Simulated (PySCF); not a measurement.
# Run report: C3H9NOSi, NMR shielding calculation

The run: NMR shielding calculation of C3H9NOSi. Method and program: GIAO BLYP/pcSseg-1 NMR shielding, non-relativistic, gas phase (PySCF 2.14.0).

The geometry comes from this level: GFN2-xTB. It belongs to a series of runs on one base structure; here: BLYP/pcSseg-1; damp 0.1. Figures and captions count atoms from 1; the log counts them from 0 in places.

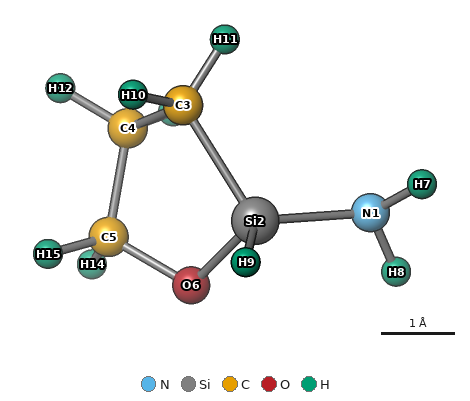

Figure 1. The structure as given in the input (ball-and-stick view, seen at a tilt; atoms are numbered from 1 in the order of the input).

Input file:
```
{"job": {"kind": "nmr", "xc": "BLYP", "basis": "pcSseg-1", "pop": false, "scf": {"damp": 0.1}}, "charge": 0, "multiplicity": 1}
N      2.285779    -0.095878    -0.626223
Si     1.031586    -0.250851     0.545478
C     -0.255338     1.146502     0.436205
C     -1.330089     0.485489    -0.427062
C     -1.309925    -1.006284    -0.094523
O      0.022995    -1.434148     0.034520
H      3.072148     0.488399    -0.396950
H      2.608027    -0.948481    -1.056555
H      1.445965    -0.547224     1.920333
H     -0.656740     1.382599     1.421397
H      0.087537     2.076168    -0.009182
H     -2.324857     0.903890    -0.267851
H     -1.066116     0.606265    -1.478666
H     -1.783698    -1.607663    -0.875366
H     -1.831691    -1.190793     0.852532
```

The first line tells a small driver script what to run in PySCF; the rest is the geometry in Å.

Machine: 1 CPU thread, shared host.

Run as:
```bash
OMP_NUM_THREADS=1 python <driver script> task.json out
```

Log:
```
damping 0.10 in the first 6 cycles
final grid: 116104 points
cycle   1  E = -538.9029446986  dE =  6.947e-01  |g| = 1.047e+00  |ddm| = 3.496e+00
cycle   2  E = -538.4631680115  dE =  4.398e-01  |g| = 1.786e+00  |ddm| = 2.992e+00
cycle   3  E = -537.6758093334  dE =  7.874e-01  |g| = 2.867e+00  |ddm| = 3.753e+00
cycle   4  E = -530.7972846925  dE =  6.879e+00  |g| = 4.541e+00  |ddm| = 1.656e+01
cycle   5  E = -507.3978523775  dE =  2.340e+01  |g| = 1.144e+01  |ddm| = 1.829e+01
cycle   6  E = -441.3570196955  dE =  6.604e+01  |g| = 1.217e+01  |ddm| = 4.350e+01
cycle   7  E = -449.8240962574  dE = -8.467e+00  |g| = 1.764e+01  |ddm| = 4.493e+01
cycle   8  E = -497.3096258293  dE = -4.749e+01  |g| = 8.328e+00  |ddm| = 1.306e+01
cycle   9  E = -510.5641979486  dE = -1.325e+01  |g| = 6.456e+00  |ddm| = 2.224e+01
cycle  10  E = -482.9407828546  dE =  2.762e+01  |g| = 1.144e+01  |ddm| = 2.728e+01
cycle  11  E = -526.1568142727  dE = -4.322e+01  |g| = 5.418e+00  |ddm| = 1.780e+01
cycle  12  E = -538.5532318911  dE = -1.240e+01  |g| = 1.564e+00  |ddm| = 8.355e+00
cycle  13  E = -538.2740113034  dE =  2.792e-01  |g| = 1.868e+00  |ddm| = 2.768e+00
cycle  14  E = -538.9484632113  dE = -6.745e-01  |g| = 8.289e-01  |ddm| = 2.052e+00
cycle  15  E = -539.1020138166  dE = -1.536e-01  |g| = 2.518e-01  |ddm| = 6.643e-01
cycle  16  E = -539.1186835423  dE = -1.667e-02  |g| = 1.244e-01  |ddm| = 5.294e-01
cycle  17  E = -539.1220983379  dE = -3.415e-03  |g| = 5.889e-02  |ddm| = 1.753e-01
cycle  18  E = -539.1227970727  dE = -6.987e-04  |g| = 1.201e-02  |ddm| = 6.038e-02
cycle  19  E = -539.1228291767  dE = -3.210e-05  |g| = 2.326e-03  |ddm| = 1.344e-02
cycle  20  E = -539.1228305095  dE = -1.333e-06  |g| = 8.530e-04  |ddm| = 3.363e-03
cycle  21  E = -539.1228306682  dE = -1.588e-07  |g| = 2.038e-04  |ddm| = 8.396e-04
cycle  22  E = -539.1228306758  dE = -7.527e-09  |g| = 1.036e-04  |ddm| = 2.818e-04
cycle  23  E = -539.1228306782  dE = -2.451e-09  |g| = 1.304e-05  |ddm| = 1.088e-04
cycle  24  E = -539.1228306782  dE = -1.342e-11  |g| = 1.057e-05  |ddm| = 1.903e-05
converged SCF energy = -539.1228306782

GIAO shielding tensors (ppm)
atom      isotropic    diamagn.    paramagn.     s11        s22        s33       span
  0 N      238.290     313.821     -75.531    200.648    247.375    266.847     66.199
  1 Si     321.916     881.220    -559.304    268.227    339.637    357.883     89.656
  2 C      160.102     252.727     -92.626    152.184    159.690    168.431     16.247
  3 C      147.046     249.745    -102.699    127.734    151.622    161.782     34.048
  4 C      102.591     243.365    -140.774     61.813     97.771    148.189     86.376
  5 O      267.129     398.179    -131.051    206.183    285.829    309.374    103.191
  6 H       31.849      29.822       2.028     24.980     27.439     43.129     18.149
  7 H       31.275      30.230       1.045     24.356     28.165     41.304     16.948
  8 H       26.197      29.920      -3.722     22.304     23.960     32.328     10.024
  9 H       31.303      31.747      -0.444     27.055     28.826     38.027     10.972
 10 H       30.971      31.639      -0.669     27.677     28.297     36.938      9.262
 11 H       29.908      30.100      -0.192     25.631     27.662     36.432     10.802
 12 H       29.831      31.993      -2.162     25.816     27.647     36.030     10.215
 13 H       27.260      28.894      -1.634     22.509     26.537     32.735     10.226
 14 H       27.860      29.925      -2.065     22.518     26.672     34.391     11.873
```

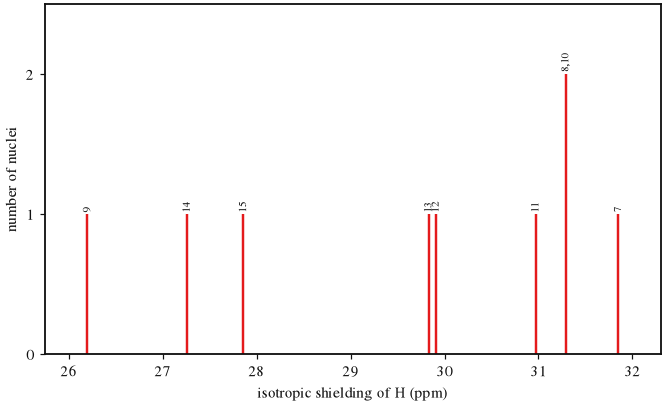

Figure 2. Isotropic shieldings of the hydrogen nuclei in this fixed geometry, labelled by atom number; shielding grows to the right, so chemical shift grows to the left. The least shielded is H9 (26.2 ppm), the most shielded H7 (31.8 ppm).

Results in brief:

| quantity | value |
| --- | --- |
| outcome | converged |
| total energy | −539.122831 hartree |
| HOMO | −5.74 eV |
| LUMO | 0.34 eV |
| dipole moment | 1.11 D |
| isotropic shielding, N | 238.3 ppm |
| isotropic shielding, Si | 321.9 ppm |
| isotropic shielding, C | 102.6 to 160.1 ppm |
| isotropic shielding, O | 267.1 ppm |
| isotropic shielding, H | 26.2 to 31.8 ppm |
| wall time | 36 s |
| peak memory | 0.68 GiB |

Settings chosen away from the usual ones: BLYP/pcSseg-1; damp 0.1.

Hardware: one thread of Arm Neoverse V1. The machine was shared with other jobs.
